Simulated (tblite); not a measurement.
# Geometry relaxation, with input and output: C$_{3}$H$_{7}$S$_{3}$Si (part 3 of 4)

The same run, continued: C$_{3}$H$_{7}$S$_{3}$Si, multiplicity 2; GFN2-xTB geometry optimisation, gas phase (tblite 0.8.0). It belongs to a series of runs on one base structure; here: H removed from sp3 C.

Geometry of the input (Å):
```
Si 2.2744  1.0323  1.3143
S  0.2804  0.2329  1.4025
C  -0.3345  0.4832  -0.2617
C  -1.8375  0.4747  -0.2333
S  -2.6877  -0.9007  -0.8511
C  -1.2199  -1.9195  -1.1384
S  0.2072  -0.8259  -1.3951
H  2.8391  1.0982  2.6889
H  3.1161  0.1782  0.4487
H  2.1699  2.4017  0.7513
H  -0.0167  1.4516  -0.6604
H  -2.3940  1.3053  0.1764
H  -1.0418  -2.5518  -0.2526
H  -1.3556  -2.5604  -2.0120
```

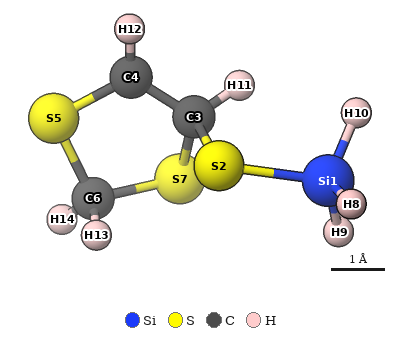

**Figure 1.** The geometry at step 60 of the log (ball-and-stick view, seen at a tilt; atoms are numbered from 1 in the order of the input).

### Trajectory as extended XYZ, continued
```
14
Properties=species:S:1:pos:R:3:forces:R:3 step=47 energy=-582.90684
Si    2.2521    0.9714    1.2956   -0.0150  -0.0100  -0.0040
S     0.3071    0.0917    1.4047   -0.0040   0.0170  -0.0140
C    -0.3964    0.5215   -0.3482   -0.0090  -0.0040  -0.0160
C    -1.8336    0.5373   -0.3534    0.0050   0.0090  -0.0010
S    -2.6511   -0.9333   -0.6454    0.0350  -0.0120  -0.0140
C    -1.1394   -1.8774   -1.0580   -0.0300  -0.0030   0.0160
S     0.1526   -0.7171   -1.5538    0.0080   0.0160   0.0120
H     2.7053    0.9547    2.6732    0.0000  -0.0100  -0.0020
H     3.0721    0.1742    0.3942    0.0010  -0.0120  -0.0060
H     2.0603    2.3174    0.7655   -0.0050   0.0150   0.0050
H     0.0547    1.4804   -0.5885    0.0060  -0.0150   0.0000
H    -2.4077    1.3571    0.0296   -0.0050  -0.0010   0.0170
H    -0.8264   -2.4150   -0.1633    0.0040   0.0080  -0.0020
H    -1.3502   -2.5630   -1.8743    0.0080   0.0030   0.0090
14
Properties=species:S:1:pos:R:3:forces:R:3 step=49 energy=-582.90708
Si    2.2508    0.9687    1.2933    0.0070   0.0030  -0.0010
S     0.3062    0.0905    1.4010   -0.0090   0.0070  -0.0090
C    -0.3965    0.5226   -0.3497   -0.0150   0.0090  -0.0100
C    -1.8335    0.5380   -0.3537   -0.0170   0.0040  -0.0060
S    -2.6491   -0.9332   -0.6463    0.0000  -0.0170  -0.0100
C    -1.1377   -1.8759   -1.0550   -0.0070   0.0000   0.0040
S     0.1501   -0.7132   -1.5582    0.0200  -0.0060   0.0100
H     2.7002    0.9468    2.6722    0.0040  -0.0100  -0.0040
H     3.0725    0.1733    0.3910   -0.0080  -0.0050  -0.0010
H     2.0625    2.3184    0.7696   -0.0060   0.0000   0.0050
H     0.0536    1.4818   -0.5887    0.0130  -0.0020  -0.0040
H    -2.4110    1.3558    0.0279    0.0030   0.0120   0.0220
H    -0.8221   -2.4077   -0.1578    0.0100   0.0050   0.0010
H    -1.3466   -2.5660   -1.8675    0.0050  -0.0020   0.0030
14
Properties=species:S:1:pos:R:3:forces:R:3 step=50 energy=-582.90716
Si    2.2508    0.9681    1.2925    0.0110   0.0060  -0.0010
S     0.3059    0.0908    1.3998   -0.0090   0.0040  -0.0040
C    -0.3971    0.5230   -0.3505   -0.0130   0.0110  -0.0060
C    -1.8340    0.5382   -0.3538   -0.0200   0.0020  -0.0090
S    -2.6486   -0.9335   -0.6477   -0.0180  -0.0070  -0.0050
C    -1.1377   -1.8755   -1.0540    0.0140   0.0010  -0.0030
S     0.1499   -0.7122   -1.5590    0.0150  -0.0140   0.0100
H     2.6990    0.9441    2.6718    0.0050  -0.0100  -0.0040
H     3.0728    0.1730    0.3900   -0.0110  -0.0030   0.0000
H     2.0637    2.3191    0.7711   -0.0060  -0.0050   0.0050
H     0.0534    1.4820   -0.5889    0.0120   0.0040  -0.0070
H    -2.4122    1.3553    0.0283    0.0060   0.0100   0.0210
H    -0.8212   -2.4053   -0.1562    0.0110   0.0030   0.0050
H    -1.3453   -2.5672   -1.8655    0.0030  -0.0040   0.0010
14
Properties=species:S:1:pos:R:3:forces:R:3 step=52 energy=-582.90741
Si    2.2512    0.9671    1.2904    0.0000   0.0030   0.0030
S     0.3042    0.0931    1.3965   -0.0030   0.0030   0.0070
C    -0.3993    0.5246   -0.3530   -0.0010   0.0080  -0.0010
C    -1.8365    0.5387   -0.3545   -0.0120   0.0010  -0.0160
S    -2.6483   -0.9346   -0.6524   -0.0360   0.0200   0.0070
C    -1.1367   -1.8745   -1.0518    0.0440  -0.0010  -0.0130
S     0.1505   -0.7110   -1.5599   -0.0030  -0.0150   0.0090
H     2.6965    0.9366    2.6704    0.0100  -0.0090  -0.0010
H     3.0725    0.1714    0.3875   -0.0130   0.0020  -0.0020
H     2.0662    2.3209    0.7755   -0.0030  -0.0100   0.0010
H     0.0535    1.4827   -0.5907   -0.0030   0.0110  -0.0120
H    -2.4147    1.3543    0.0318    0.0100  -0.0030   0.0130
H    -0.8185   -2.3993   -0.1517    0.0070  -0.0010   0.0090
H    -1.3413   -2.5701   -1.8604    0.0020  -0.0090  -0.0040
14
Properties=species:S:1:pos:R:3:forces:R:3 step=53 energy=-582.90755
Si    2.2514    0.9663    1.2890   -0.0100  -0.0030   0.0080
S     0.3029    0.0945    1.3945    0.0000   0.0030   0.0120
C    -0.4006    0.5260   -0.3548    0.0050   0.0030   0.0000
C    -1.8382    0.5391   -0.3553    0.0000   0.0040  -0.0190
S    -2.6486   -0.9349   -0.6547   -0.0240   0.0230   0.0090
C    -1.1350   -1.8739   -1.0504    0.0350  -0.0040  -0.0110
S     0.1510   -0.7104   -1.5603   -0.0090  -0.0060   0.0070
H     2.6949    0.9316    2.6692    0.0140  -0.0070   0.0040
H     3.0716    0.1701    0.3859   -0.0130   0.0050  -0.0050
H     2.0667    2.3217    0.7785   -0.0010  -0.0090  -0.0030
H     0.0538    1.4834   -0.5924   -0.0140   0.0120  -0.0130
H    -2.4156    1.3539    0.0344    0.0100  -0.0090   0.0080
H    -0.8162   -2.3957   -0.1486    0.0020   0.0000   0.0070
H    -1.3387   -2.5718   -1.8572    0.0030  -0.0110  -0.0040
14
Properties=species:S:1:pos:R:3:forces:R:3 step=55 energy=-582.90774
Si    2.2506    0.9649    1.2877   -0.0120  -0.0070   0.0120
S     0.3010    0.0961    1.3925   -0.0040   0.0030   0.0140
C    -0.4017    0.5280   -0.3569    0.0070  -0.0020  -0.0010
C    -1.8396    0.5403   -0.3574    0.0150   0.0080  -0.0170
S    -2.6492   -0.9343   -0.6556    0.0160   0.0020   0.0030
C    -1.1314   -1.8733   -1.0489   -0.0130  -0.0040   0.0030
S     0.1513   -0.7097   -1.5607   -0.0020   0.0090  -0.0020
H     2.6935    0.9252    2.6678    0.0170  -0.0060   0.0070
H     3.0693    0.1683    0.3836   -0.0120   0.0080  -0.0080
H     2.0657    2.3216    0.7817    0.0030  -0.0050  -0.0080
H     0.0537    1.4850   -0.5954   -0.0220   0.0080  -0.0080
H    -2.4157    1.3533    0.0377    0.0050  -0.0080   0.0040
H    -0.8126   -2.3916   -0.1448   -0.0050   0.0030   0.0000
H    -1.3355   -2.5738   -1.8535    0.0080  -0.0070   0.0010
14
Properties=species:S:1:pos:R:3:forces:R:3 step=57 energy=-582.90799
Si    2.2486    0.9629    1.2875    0.0040  -0.0010   0.0110
S     0.2983    0.0983    1.3920   -0.0170   0.0030   0.0080
C    -0.4022    0.5301   -0.3594    0.0020  -0.0010  -0.0040
C    -1.8401    0.5423   -0.3617    0.0110   0.0030  -0.0050
S    -2.6490   -0.9332   -0.6569    0.0400  -0.0250  -0.0060
C    -1.1281   -1.8730   -1.0473   -0.0460   0.0040   0.0140
S     0.1516   -0.7084   -1.5610    0.0120   0.0110  -0.0130
H     2.6939    0.9174    2.6669    0.0150  -0.0040   0.0030
H     3.0651    0.1674    0.3802   -0.0140   0.0080  -0.0070
H     2.0658    2.3210    0.7845    0.0040  -0.0060  -0.0050
H     0.0512    1.4876   -0.5997   -0.0100   0.0030   0.0020
H    -2.4151    1.3516    0.0423    0.0010  -0.0010  -0.0010
H    -0.8095   -2.3868   -0.1404   -0.0100   0.0030  -0.0050
H    -1.3311   -2.5772   -1.8493    0.0090   0.0030   0.0080
14
Properties=species:S:1:pos:R:3:forces:R:3 step=58 energy=-582.90816
Si    2.2475    0.9615    1.2878    0.0110   0.0030   0.0080
S     0.2960    0.1007    1.3920   -0.0210   0.0050   0.0010
C    -0.4028    0.5315   -0.3615    0.0000   0.0020  -0.0050
C    -1.8405    0.5436   -0.3650    0.0030  -0.0040   0.0050
S    -2.6484   -0.9329   -0.6594    0.0340  -0.0290  -0.0080
C    -1.1268   -1.8728   -1.0460   -0.0380   0.0090   0.0130
S     0.1521   -0.7075   -1.5612    0.0130   0.0060  -0.0150
H     2.6949    0.9112    2.6665    0.0120  -0.0020  -0.0010
H     3.0619    0.1673    0.3774   -0.0150   0.0060  -0.0050
H     2.0674    2.3209    0.7867    0.0040  -0.0070  -0.0010
H     0.0487    1.4897   -0.6028    0.0020   0.0020   0.0090
H    -2.4152    1.3497    0.0464    0.0000   0.0000  -0.0060
H    -0.8082   -2.3828   -0.1370   -0.0110   0.0010  -0.0050
H    -1.3272   -2.5803   -1.8459    0.0060   0.0090   0.0100
14
Properties=species:S:1:pos:R:3:forces:R:3 step=60 energy=-582.90834
Si    2.2472    0.9604    1.2883    0.0020   0.0010   0.0040
S     0.2929    0.1042    1.3918   -0.0100   0.0110  -0.0060
C    -0.4039    0.5331   -0.3640    0.0000   0.0030  -0.0040
C    -1.8415    0.5443   -0.3680   -0.0030  -0.0140   0.0110
S    -2.6471   -0.9336   -0.6640   -0.0030  -0.0070  -0.0010
C    -1.1267   -1.8721   -1.0443    0.0110   0.0070   0.0010
S     0.1530   -0.7063   -1.5620    0.0020  -0.0020  -0.0050
H     2.6966    0.9037    2.6661    0.0100  -0.0010  -0.0010
H     3.0583    0.1677    0.3739   -0.0140   0.0010  -0.0060
H     2.0708    2.3211    0.7895    0.0020  -0.0060   0.0030
H     0.0457    1.4920   -0.6057    0.0120   0.0020   0.0110
H    -2.4160    1.3470    0.0507    0.0000  -0.0030  -0.0130
H    -0.8078   -2.3776   -0.1330   -0.0060  -0.0020   0.0010
H    -1.3222   -2.5838   -1.8415   -0.0010   0.0090   0.0060
14
Properties=species:S:1:pos:R:3:forces:R:3 step=61 energy=-582.90839
Si    2.2473    0.9601    1.2885   -0.0050  -0.0020   0.0030
S     0.2921    0.1050    1.3914   -0.0030   0.0120  -0.0040
C    -0.4042    0.5335   -0.3647    0.0010   0.0010  -0.0020
C    -1.8419    0.5441   -0.3682   -0.0030  -0.0130   0.0090
S    -2.6468   -0.9341   -0.6649   -0.0140   0.0030   0.0020
C    -1.1265   -1.8717   -1.0437    0.0230   0.0030  -0.0030
S     0.1531   -0.7059   -1.5626   -0.0020  -0.0020   0.0010
H     2.6971    0.9019    2.6660    0.0100  -0.0010   0.0000
H     3.0575    0.1679    0.3730   -0.0130  -0.0010  -0.0070
H     2.0716    2.3209    0.7903    0.0020  -0.0020   0.0030
H     0.0453    1.4925   -0.6058    0.0100   0.0010   0.0090
H    -2.4164    1.3465    0.0508   -0.0010  -0.0030  -0.0130
H    -0.8077   -2.3762   -0.1320   -0.0030  -0.0020   0.0030
H    -1.3212   -2.5844   -1.8401   -0.0020   0.0060   0.0010
14
Properties=species:S:1:pos:R:3:forces:R:3 step=63 energy=-582.90850
Si    2.2467    0.9585    1.2890   -0.0120  -0.0060  -0.0010
S     0.2892    0.1073    1.3898    0.0080   0.0060   0.0040
C    -0.4048    0.5350   -0.3668    0.0010  -0.0020   0.0040
C    -1.8427    0.5433   -0.3692    0.0020   0.0000   0.0030
S    -2.6463   -0.9354   -0.6661   -0.0150   0.0120   0.0030
C    -1.1243   -1.8703   -1.0420    0.0180  -0.0070  -0.0050
S     0.1532   -0.7044   -1.5647   -0.0020   0.0020   0.0100
H     2.6987    0.8963    2.6656    0.0080  -0.0010   0.0000
H     3.0535    0.1679    0.3697   -0.0080  -0.0060  -0.0080
H     2.0726    2.3199    0.7927    0.0010   0.0070   0.0030
H     0.0451    1.4944   -0.6058    0.0000  -0.0020   0.0010
H    -2.4173    1.3453    0.0501   -0.0060   0.0010  -0.0110
H    -0.8061   -2.3722   -0.1286    0.0070  -0.0010   0.0050
H    -1.3183   -2.5855   -1.8358   -0.0010  -0.0020  -0.0090
14
Properties=species:S:1:pos:R:3:forces:R:3 step=64 energy=-582.90854
Si    2.2459    0.9577    1.2893   -0.0060  -0.0030  -0.0030
S     0.2880    0.1084    1.3894    0.0060   0.0020   0.0090
C    -0.4049    0.5356   -0.3677    0.0000  -0.0020   0.0080
C    -1.8428    0.5432   -0.3698    0.0020   0.0050   0.0010
S    -2.6462   -0.9356   -0.6661   -0.0040   0.0070   0.0010
C    -1.1229   -1.8700   -1.0414    0.0030  -0.0080  -0.0010
S     0.1534   -0.7038   -1.5652    0.0010   0.0030   0.0100
H     2.6996    0.8940    2.6654    0.0050  -0.0010  -0.0020
H     3.0512    0.1677    0.3681   -0.0080  -0.0070  -0.0070
H     2.0727    2.3194    0.7936    0.0020   0.0080   0.0040
H     0.0451    1.4952   -0.6060   -0.0030  -0.0030  -0.0010
H    -2.4174    1.3448    0.0498   -0.0080   0.0040  -0.0100
H    -0.8053   -2.3709   -0.1273    0.0090   0.0000   0.0030
H    -1.3172   -2.5859   -1.8344    0.0010  -0.0040  -0.0100
14
Properties=species:S:1:pos:R:3:forces:R:3 step=66 energy=-582.90861
Si    2.2446    0.9569    1.2896    0.0110   0.0060  -0.0050
S     0.2864    0.1107    1.3903   -0.0030  -0.0060   0.0130
C    -0.4048    0.5362   -0.3680   -0.0030   0.0000   0.0110
C    -1.8426    0.5432   -0.3704   -0.0020   0.0070  -0.0010
S    -2.6462   -0.9354   -0.6663    0.0150  -0.0070  -0.0040
C    -1.1212   -1.8701   -1.0410   -0.0190  -0.0020   0.0040
S     0.1541   -0.7034   -1.5645    0.0060   0.0000   0.0060
H     2.7018    0.8918    2.6648    0.0010  -0.0020  -0.0080
H     3.0471    0.1669    0.3656   -0.0080  -0.0060  -0.0040
H     2.0728    2.3193    0.7946    0.0030   0.0040   0.0070
H     0.0452    1.4958   -0.6066   -0.0030  -0.0040  -0.0010
H    -2.4176    1.3443    0.0495   -0.0090   0.0100  -0.0090
H    -0.8044   -2.3701   -0.1260    0.0070   0.0000  -0.0030
H    -1.3159   -2.5862   -1.8340    0.0050  -0.0010  -0.0040
14
Properties=species:S:1:pos:R:3:forces:R:3 step=68 energy=-582.90881
Si    2.2426    0.9559    1.2898    0.0310   0.0170  -0.0100
S     0.2825    0.1172    1.3946   -0.0150  -0.0130   0.0130
C    -0.4051    0.5372   -0.3671   -0.0050   0.0060   0.0140
C    -1.8427    0.5433   -0.3710   -0.0100   0.0040  -0.0080
S    -2.6456   -0.9353   -0.6690    0.0330  -0.0220  -0.0070
C    -1.1187   -1.8711   -1.0401   -0.0280   0.0140   0.0070
S     0.1568   -0.7029   -1.5609    0.0050  -0.0090   0.0040
H     2.7084    0.8865    2.6624   -0.0060  -0.0040  -0.0180
H     3.0350    0.1641    0.3582   -0.0070  -0.0020   0.0010
H     2.0753    2.3207    0.7985    0.0030  -0.0040   0.0110
H     0.0450    1.4964   -0.6074   -0.0050  -0.0010   0.0030
H    -2.4201    1.3436    0.0471   -0.0040   0.0130  -0.0080
H    -0.8024   -2.3685   -0.1231   -0.0040  -0.0040  -0.0190
H    -1.3118   -2.5870   -1.8342    0.0100   0.0050   0.0160
14
Properties=species:S:1:pos:R:3:forces:R:3 step=69 energy=-582.90899
Si    2.2416    0.9550    1.2896    0.0300   0.0160  -0.0120
S     0.2789    0.1227    1.3983   -0.0130  -0.0130   0.0090
C    -0.4058    0.5384   -0.3661   -0.0060   0.0070   0.0150
C    -1.8434    0.5432   -0.3715   -0.0130   0.0000  -0.0140
S    -2.6445   -0.9360   -0.6721    0.0290  -0.0220  -0.0040
C    -1.1167   -1.8715   -1.0387   -0.0150   0.0220   0.0050
S     0.1590   -0.7021   -1.5581    0.0020  -0.0120   0.0070
H     2.7141    0.8804    2.6597   -0.0080  -0.0050  -0.0210
H     3.0241    0.1614    0.3510   -0.0030   0.0000   0.0040
H     2.0783    2.3222    0.8031    0.0030  -0.0050   0.0110
H     0.0446    1.4970   -0.6077   -0.0070   0.0030   0.0070
H    -2.4234    1.3433    0.0436    0.0030   0.0110  -0.0070
H    -0.8000   -2.3660   -0.1201   -0.0130  -0.0090  -0.0280
H    -1.3075   -2.5880   -1.8332    0.0120   0.0080   0.0290
14
Properties=species:S:1:pos:R:3:forces:R:3 step=71 energy=-582.90933
Si    2.2409    0.9523    1.2880   -0.0050  -0.0030  -0.0120
S     0.2720    0.1306    1.4032    0.0050  -0.0010  -0.0030
C    -0.4084    0.5416   -0.3640   -0.0040   0.0030   0.0080
C    -1.8463    0.5435   -0.3738   -0.0070  -0.0030  -0.0210
S    -2.6414   -0.9387   -0.6775   -0.0080  -0.0010   0.0090
C    -1.1120   -1.8703   -1.0345    0.0230   0.0160  -0.0020
S     0.1620   -0.6990   -1.5548    0.0030  -0.0010   0.0180
H     2.7230    0.8647    2.6535   -0.0060  -0.0090  -0.0130
H     3.0044    0.1566    0.3365    0.0090   0.0010   0.0000
H     2.0846    2.3241    0.8143    0.0020   0.0040   0.0040
H     0.0422    1.4997   -0.6073   -0.0130   0.0090   0.0130
H    -2.4315    1.3443    0.0333    0.0130   0.0000  -0.0080
H    -0.7930   -2.3578   -0.1131   -0.0230  -0.0200  -0.0210
H    -1.2971   -2.5915   -1.8260    0.0100   0.0050   0.0290
14
Properties=species:S:1:pos:R:3:forces:R:3 step=72 energy=-582.90948
Si    2.2406    0.9503    1.2868   -0.0220  -0.0120  -0.0100
S     0.2691    0.1325    1.4037    0.0120   0.0060  -0.0070
C    -0.4101    0.5437   -0.3636   -0.0030  -0.0010   0.0020
C    -1.8481    0.5439   -0.3759   -0.0010  -0.0030  -0.0180
S    -2.6400   -0.9403   -0.6790   -0.0240   0.0100   0.0130
C    -1.1089   -1.8688   -1.0319    0.0300   0.0060  -0.0020
S     0.1626   -0.6967   -1.5546    0.0080   0.0080   0.0190
H     2.7256    0.8555    2.6504   -0.0030  -0.0100  -0.0060
H     2.9970    0.1548    0.3300    0.0150  -0.0010  -0.0050
H     2.0872    2.3244    0.8201    0.0010   0.0100   0.0000
H     0.0401    1.5019   -0.6070   -0.0150   0.0100   0.0150
H    -2.4351    1.3451    0.0279    0.0130  -0.0040  -0.0090
H    -0.7889   -2.3526   -0.1093   -0.0200  -0.0230  -0.0070
H    -1.2916   -2.5940   -1.8198    0.0080   0.0020   0.0150
```

Timing: the GFN2-xTB geometry optimisation behind this (14 atoms in its input) took 0.77 s (wall time) on one thread of Arm Neoverse V1, with a peak memory of 0.18 GiB. The host was shared, so the time is rough.
